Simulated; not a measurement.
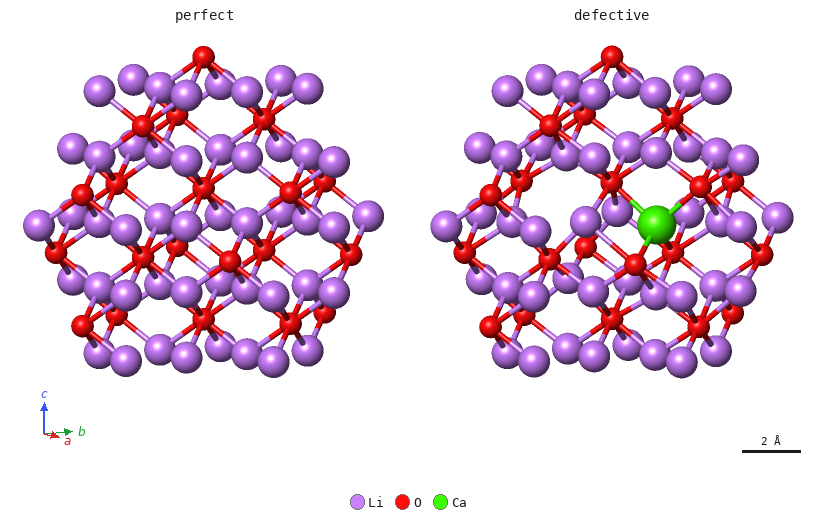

Left: perfect Li2O. Right: the same region with a pair of point defects, after relaxing the atoms in a supercell of 96 sites. Style: ball-and-stick. Shown: the atoms within 6.0 Å of one point, in a slice 5.0 Å thick across the line of sight, slightly off an axis.

Method: DFT, PBEsol, PAW, plane waves. Set-up: plane-wave cutoff 420 eV; k-point mesh 1 × 1 × 1; mesh shifted by (0.25, 0.25, 0.25); collinear spin. Fermi-Dirac smearing of 0.01 eV. A uniform background neutralises the charged cell. The axes drawn are those of the host's conventional cell.

Question: Which defect is it?

Answer: A lithium atom is replaced by calcium and a lithium atom is taken out (a vacancy), the two sites 3.2 Å apart.

The charge state of the cell is −1.

Question: What does the relaxation do around it?

Answer: In the host the Li atom has 4 O at 1.98 Å, 6 Li at 2.29 Å; the Ca atom ends with 4 O at 2.14 to 2.19 Å, 6 Li at 2.43 to 2.55 Å. Around the empty Li site the host had 4 O at 1.98 Å, 6 Li at 2.29 Å; after relaxation the nearest atoms are 6 Li at 1.95 to 2.21 Å, 4 O at 2.09 to 2.13 Å. Of the host's atoms, a lithium atom moves furthest from its site, by 0.42 Å. The Ca atom itself moves 0.09 Å from where it was put. The cell's net moment is 1.00 μB.

Limits of the set-up: the cell is charged, on a uniform background, and energies carry no finite-size correction.

Run time: the run behind this (95 atoms in its input, 3 SCF iterations) needed 9.9 s on one NVIDIA GB200 GPU, with 8 threads of Arm Neoverse V2. Launch command: `dft run in.yaml --threads 8 --pin off --max-ram 118750MiB --runs-dir r --events-out ev --progress --plain --backend cuda --devices 0, --max-vram 170GiB`. The machine was shared with other jobs. The program was a development build.
